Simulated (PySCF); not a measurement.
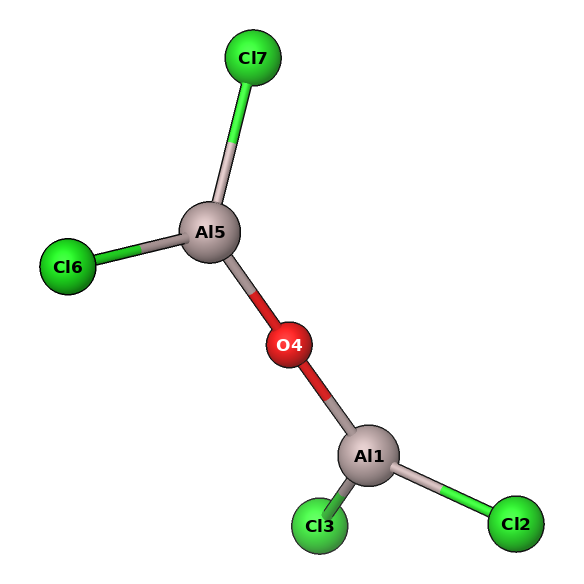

The geometry was computed by an optimisation with PBE0-D3(BJ)/def2-SVP. No frequency run is at hand to confirm it as a minimum. Method: B3LYP/pcJ-1 indirect spin-spin coupling, non-relativistic, gas phase (PySCF 2.14.0). Isotopes: 27Al, 17O.

Give the spin–spin coupling constants of these pairs, with the number of bonds between them: Al1/O4, O4/Al5, Al1/Al5.

```csv
pair,bonds apart,J (Hz)
"Al1, O4",1,−48.8
"O4, Al5",1,−48.8
"Al1, Al5",2,38.1
```

Timing: the B3LYP/pcJ-1 indirect spin-spin coupling run behind this (7 atoms in its input) needed 30 s on one thread of Intel Xeon at 2.6 GHz, with a peak memory of 0.97 GiB. The host was shared, so the time is rough.
